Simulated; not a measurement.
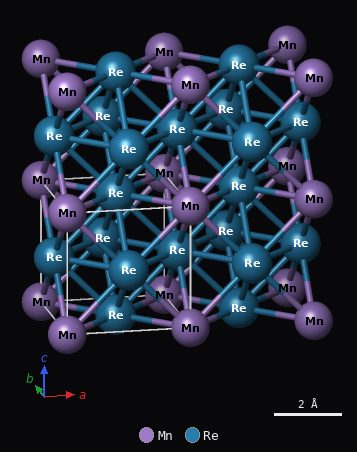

This is the input geometry for a relaxation of solid MnRe3 (built on the Cu3Au (L1_2)_221 type) (coarse preliminary run). Style: ball-and-stick. Shown: the cell of the calculation, repeated 2 × 1 × 2 with one cell outlined, slightly off an axis.

Case: Cu3Au (L1_2) type (Pm-3m, No. 221).

Theory: DFT PBE, scalar-relativistic, plane waves, PAW.

Input
```yaml
crystal:
  lattice:
    - [3.7989737371, 0.0, 0.0]
    - [0.0, 3.7989737371, 0.0]
    - [0.0, 0.0, 3.7989737371]
  atoms:
    - { symbol: Mn, position: [0.0, 0.0, 0.0], spin: 1.67 }
    - { symbol: Re, position: [0.0, 0.5, 0.5] }
    - { symbol: Re, position: [0.5, 0.0, 0.5] }
    - { symbol: Re, position: [0.5, 0.5, 0.0] }
basis:
  ecutwfc: 420
kpoints:
  mp_grid: { grid: [4, 4, 4] }
hamiltonian:
  xc: pbe
scf:
  occupations: { method: gaussian, width: 0.1 }
  lower_state_search: "off"
output:
  forces: true
  stress: true
  eigenvalues: true
  populations: true
magnetization:
  spin_polarized: true
relax:
  adjacent_minimum: "off"
  f_tol: 0.04
  max_steps: 70
  cell: { stress_tol: 0.4 }
```

Run as
```bash
dft run input.yaml --threads 1 --pin off --max-ram 2560MiB --backend cpu --events-out ev --progress --plain --runs-dir out
```

**What does the optimiser find from here?**

After 2 accepted moves (4 points after the start) the energy has fallen by 57.4 meV per cell of the calculation. All forces vanish by symmetry, so only the cell relaxes. Pressure: 10.85 GPa at the start and 0.00 GPa at the end. The line search rejected the trial step at point 1 of the run, counted from 0. At 1 point the geometry stayed and the basis and grid were re-selected for the new cell (energy shift of 1.7 meV per cell of the calculation at most each time). No atom moves by more than 0.005 Å relative to the cell. The volume changes by +3.2 %, with a = b = c 3.799 → 3.839 Å (+1.0 %). Some distances before and after: Mn1–Re2 2.686 → 2.714 Å, Re2–Re3 2.686 → 2.714 Å. The space group stays Pm-3m (No. 221).

History of the run:

```tsv
step	E − E(0), meV/atom	pressure, GPa	volume, Å³/atom	note
0	0.00	10.85	13.707	
1	10.69	-12.22	14.748	rejected
2	-13.81	-0.79	14.178	
3	-13.92	-0.01	14.143	
4	-14.36	0.00	14.143	same geometry, new basis
```

The structure at the end:

```
CELL_PARAMETERS angstrom
3.83884 0.00000 0.00000
0.00000 3.83884 0.00000
0.00000 0.00000 3.83884
ATOMIC_POSITIONS crystal
Mn 0.00000 0.00000 0.00000
Re 0.00000 0.50000 0.50000
Re 0.50000 0.00000 0.50000
Re 0.50000 0.50000 0.00000
```

The end point in the same view:

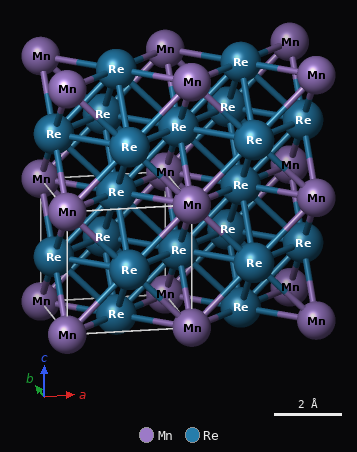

Limits of the set-up: the k-point mesh may be coarse for a cell with partly filled bands.

Cost: the PBE cell relaxation behind this (4 atoms in its input) needed 14 s of wall time on one thread of Intel Xeon Platinum 8488C (Sapphire Rapids), with a peak memory of 0.38 GiB. The host was shared with other jobs. The program was a development build.
